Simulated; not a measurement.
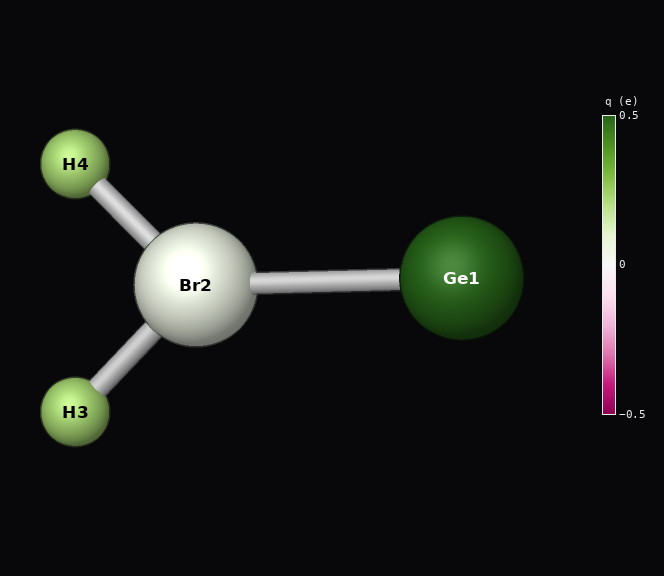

Atoms are coloured by their Mulliken charges. The species has charge +1 and is a spin singlet. The computed structure is the end point of a PBE0-D4/def2-TZVP optimisation. No frequency run is at hand to confirm it as a minimum. Level of theory: RKS PBE0-D4/def2-TZVP.

List the Mulliken charges.

| atom | value (e) |
| --- | --- |
| Ge1 | 0.50 |
| Br2 | 0.04 |
| H3 | 0.23 |
| H4 | 0.23 |

Mulliken values depend strongly on the basis set and can even reverse the polarity of a bond.

Run time: the PBE0-D4/def2-TZVP run behind this (4 atoms in its input) took 9.5 s of wall time on 2 threads of Intel Xeon 6975P-C. The host was shared with other jobs. The program was a development build.
